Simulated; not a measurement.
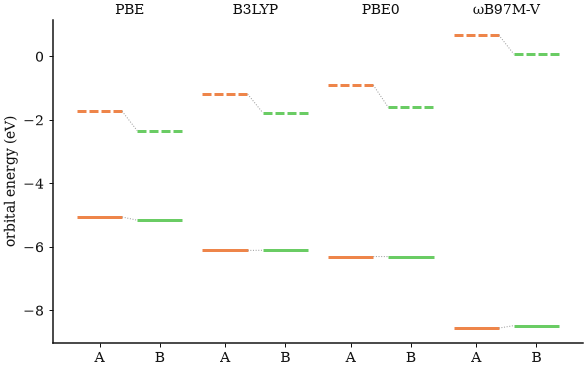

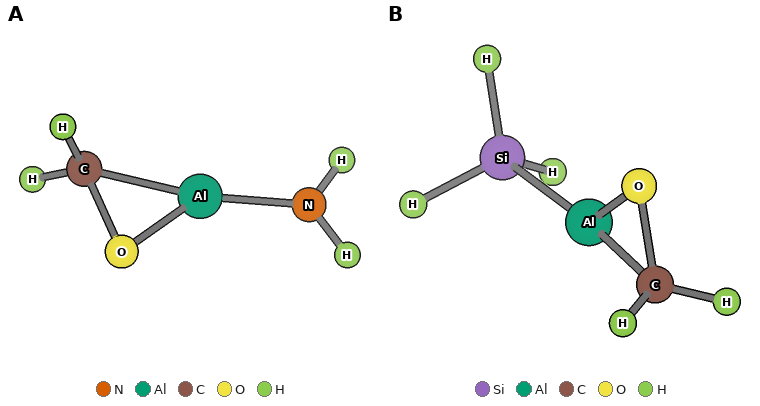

One change: A, CH₄AlNO (SMILES [NH2][Al]1[CH2][O]1), becomes B, CH₅AlOSi (SMILES [SiH3][Al]1[CH2][O]1). NH₂ on Al is replaced by SiH₃. HOMO (solid) and LUMO (dashed) computed in def2-TZVPP at PBE0-D4/def2-TZVP geometries, both minima by their frequencies, gas phase. Empty levels above zero depend strongly on the basis.

Question: What does the change do to HOMO and LUMO?

Answer: PBE: the HOMO falls by 0.10 eV, the LUMO falls by 0.61 eV, and the separation goes from 3.33 to 2.82 eV. B3LYP: the HOMO hardly moves, the LUMO falls by 0.59 eV, and the separation goes from 4.92 to 4.33 eV. PBE0: the HOMO hardly moves, the LUMO falls by 0.70 eV, and the separation goes from 5.40 to 4.70 eV. ωB97M-V: the HOMO rises by 0.08 eV, the LUMO falls by 0.60 eV, and the separation goes from 9.23 to 8.55 eV.

Question: Do the functionals agree on the effect?

Answer: Not on every direction; the HOMO shift lies between −0.10 and 0.08 eV and the LUMO shift between −0.70 and −0.59 eV, while the separations themselves differ by up to 5.9 eV between functionals.
